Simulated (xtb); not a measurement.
# C3H10GaN (SMILES C/C=[CH]/[GaH2-][NH3+]) at GFN1-xTB

Aim: the vertical ionisation energy of C3H10GaN at GFN1-xTB, from 2 runs. 

Program for the calculation: xtb 6.7.1.

12 further runs of the same task are left out: 12 set aside as unsound or not needed.

### Step 1. The system as given

C3H10GaN has 15 atoms, charge 0, and is taken as a singlet. As SMILES, `C/C=[CH]/[GaH2-][NH3+]`. Geometry: a GFN2-xTB relaxation, a rough one for these elements and not checked as a minimum. This is one conformer, not always the lowest.

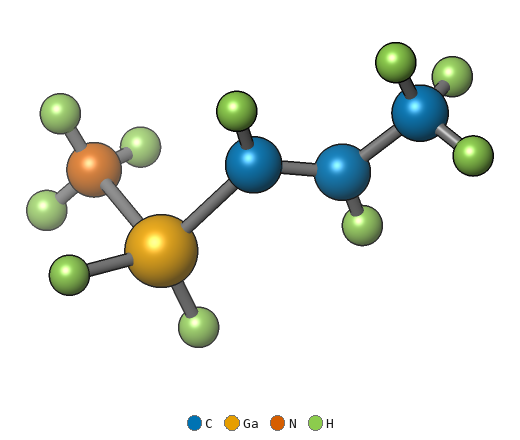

The structure, seen from a chosen angle (carbon blue, gallium amber, nitrogen orange, hydrogen green).

### Step 2. Energy and forces at GFN1-xTB

Contents of input.inp:

```
$chrg 0
$spin 0
$end
```

Contents of start.xyz:

```xyz
15
start
C     -0.151370     2.802740    -0.165740
C     -0.193070     1.349230    -0.512670
C      0.709840     0.432230    -0.160400
Ga     0.453020    -1.454730    -0.731460
N     -0.339210    -2.442160     1.043530
H      0.743080     3.043950     0.405220
H     -1.028860     3.076480     0.421340
H     -0.164110     3.406580    -1.073100
H     -1.054060     1.046720    -1.106740
H      1.567720     0.781860     0.418420
H      1.649270    -2.436970    -0.891610
H     -0.773100    -1.755330    -1.636600
H      0.319510    -2.420070     1.820120
H     -0.528810    -3.417420     0.818030
H     -1.209860    -2.013120     1.351660
```

Launch:

```bash
$ xtb start.xyz --json --gfn 1 --grad --input input.inp > run.log 2> xtb.err
```

Standard output:

```text
* xtb version 6.7.1
[...]
          :  # basis functions                  46          :
[...]
          :  # electrons                        30          :
[...]
          :  Hamiltonian                  GFN1-xTB          :
[...]
          :  net charge                          0          :
          :  unpaired electrons                  0          :
[...]
   *** convergence criteria satisfied after 10 iterations ***
[...]
         ::                     SUMMARY                     ::
         :::::::::::::::::::::::::::::::::::::::::::::::::::::
         :: total energy             -16.251957889202 Eh    ::
         :: gradient norm              0.022045397087 Eh/a0 ::
         :: HOMO-LUMO gap              4.776085054879 eV    ::
         ::.................................................::
         :: SCC energy               -16.464499733643 Eh    ::
         :: -> electrostatic           0.022578434371 Eh    ::
         :: repulsion energy           0.217267172334 Eh    ::
         :: dispersion energy         -0.004725327893 Eh    ::
         :: halogen bond corr.         0.000000000000 Eh    ::
         :: add. restraining           0.000000000000 Eh    ::
         :: total charge              -0.000000000000 e     ::
         :::::::::::::::::::::::::::::::::::::::::::::::::::::
[...]
        15        2.0000           -0.3990984             -10.8600 (HOMO)
        16                         -0.2235805              -6.0839 (LUMO)
[...]
     #   Z sym  total        # sym  WBO       # sym  WBO       # sym  WBO
 ---------------------------------------------------------------------------
     1   6 C    3.993 --     2 C    1.026     6 H    0.984     8 H    0.973
                             7 H    0.973
     2   6 C    3.992 --     3 C    1.900     1 C    1.026     9 H    0.957
     3   6 C    3.931 --     2 C    1.900    10 H    0.956     4 Ga   0.906
     4  31 Ga   3.177 --     3 C    0.906    12 H    0.876    11 H    0.872
                             5 N    0.361
     5   7 N    3.236 --    13 H    0.947    15 H    0.946    14 H    0.945
                             4 Ga   0.361
     6   1 H    1.007 --     1 C    0.984
     7   1 H    1.008 --     1 C    0.973
     8   1 H    1.008 --     1 C    0.973
     9   1 H    1.008 --     2 C    0.957
    10   1 H    1.007 --     3 C    0.956
[...]
          | TOTAL ENERGY              -16.251957889202 Eh   |
          | GRADIENT NORM               0.022045397087 Eh/α |
          | HOMO-LUMO GAP               4.776085054879 eV   |
           -------------------------------------------------
[...]
```

Standard error:

```text
normal termination of xtb
```

Run time: 0.038 s. Hardware: 1 thread of Intel Xeon 6975P-C (Granite Rapids), shared host.

### Step 3. The doublet cation at the same level

Contents of .CHRG:

```
1
```

Contents of .UHF:

```
1
```

Contents of coord:

```
$coord angs
    -0.1513700     2.8027400    -0.1657400  C
    -0.1930700     1.3492300    -0.5126700  C
     0.7098400     0.4322300    -0.1604000  C
     0.4530200    -1.4547300    -0.7314600  Ga
    -0.3392100    -2.4421600     1.0435300  N
     0.7430800     3.0439500     0.4052200  H
    -1.0288600     3.0764800     0.4213400  H
    -0.1641100     3.4065800    -1.0731000  H
    -1.0540600     1.0467200    -1.1067400  H
     1.5677200     0.7818600     0.4184200  H
     1.6492700    -2.4369700    -0.8916100  H
    -0.7731000    -1.7553300    -1.6366000  H
     0.3195100    -2.4200700     1.8201200  H
    -0.5288100    -3.4174200     0.8180300  H
    -1.2098600    -2.0131200     1.3516600  H
$end
```

Launch:

```bash
$ xtb coord --grad --gfn 1 > out.txt
```

Standard output:

```text
* xtb version 6.7.1
[...]
          :  # basis functions                  46          :
[...]
          :  # electrons                        29          :
[...]
          :  Hamiltonian                  GFN1-xTB          :
[...]
          :  net charge                          1          :
          :  unpaired electrons                  1          :
[...]
   *** convergence criteria satisfied after 15 iterations ***
[...]
         ::                     SUMMARY                     ::
         :::::::::::::::::::::::::::::::::::::::::::::::::::::
         :: total energy             -15.752173931466 Eh    ::
         :: gradient norm              0.067707929280 Eh/a0 ::
         :: HOMO-LUMO gap              4.561877979968 eV    ::
         ::.................................................::
         :: SCC energy               -15.964715775907 Eh    ::
         :: -> electrostatic           0.098089169715 Eh    ::
         :: repulsion energy           0.217267172334 Eh    ::
         :: dispersion energy         -0.004725327893 Eh    ::
         :: halogen bond corr.         0.000000000000 Eh    ::
         :: add. restraining           0.000000000000 Eh    ::
         :: total charge               1.000000000000 e     ::
         :::::::::::::::::::::::::::::::::::::::::::::::::::::
[...]
        15        1.0410           -0.6001280             -16.3303 (HOMO)
        16                         -0.4324821             -11.7684 (LUMO)
[...]
     #   Z sym  total        # sym  WBO       # sym  WBO       # sym  WBO
 ---------------------------------------------------------------------------
     1   6 C    3.952 --     6 H    0.980     2 C    0.960     7 H    0.957
                             8 H    0.948
     2   6 C    3.970 --     3 C    1.952     1 C    0.960     9 H    0.926
     3   6 C    3.750 --     2 C    1.952    10 H    0.923     4 Ga   0.644
     4  31 Ga   2.886 --    12 H    0.822    11 H    0.783     3 C    0.644
                             5 N    0.432
     5   7 N    3.256 --    15 H    0.928    13 H    0.927    14 H    0.922
                             4 Ga   0.432
     6   1 H    0.996 --     1 C    0.980
     7   1 H    0.996 --     1 C    0.957
     8   1 H    0.993 --     1 C    0.948
     9   1 H    0.997 --     2 C    0.926
    10   1 H    0.989 --     3 C    0.923
[...]
          | TOTAL ENERGY              -15.752173931466 Eh   |
          | GRADIENT NORM               0.067707929280 Eh/α |
          | HOMO-LUMO GAP               4.561877979968 eV   |
           -------------------------------------------------
[...]
```

Standard error:

```text
normal termination of xtb
```

Run time: 0.033 s. Hardware: 1 thread of Intel Xeon 6975P-C (Granite Rapids), shared host.

### Step 4. What came out

At GFN1-xTB:

```
                                          quantity          value
                    singlet C3H10GaN: total energy   -16.25196 Eh
                   singlet C3H10GaN: dipole moment         5.66 D
                     singlet C3H10GaN: HOMO energy      -10.86 eV
                     singlet C3H10GaN: LUMO energy       -6.08 eV
                   singlet C3H10GaN: HOMO–LUMO gap        4.78 eV
               singlet C3H10GaN: dispersion energy  -12.41 kJ/mol
        singlet C3H10GaN: largest force on an atom     0.484 eV/Å
                      doublet cation: total energy   -15.75217 Eh
       doublet cation: HOMO energy (partly filled)      -16.33 eV
                       doublet cation: LUMO energy      -11.77 eV
                 doublet cation: dispersion energy  -12.41 kJ/mol
          doublet cation: largest force on an atom     2.425 eV/Å
vertical ionisation energy (to the doublet cation)      13.600 eV
```

What this shows: Removing an electron at fixed nuclei costs 13.60 eV (1312 kJ/mol). The largest force (singlet C3H10GaN) is 0.48 eV/Å: the shape isn't a stationary point for this species at this level. xTB total energies overstate such differences by several eV unless an empirical shift is taken off; none is applied here. Mulliken charges (singlet C3H10GaN) run from -0.43 on N5 to +0.24 on Ga4.
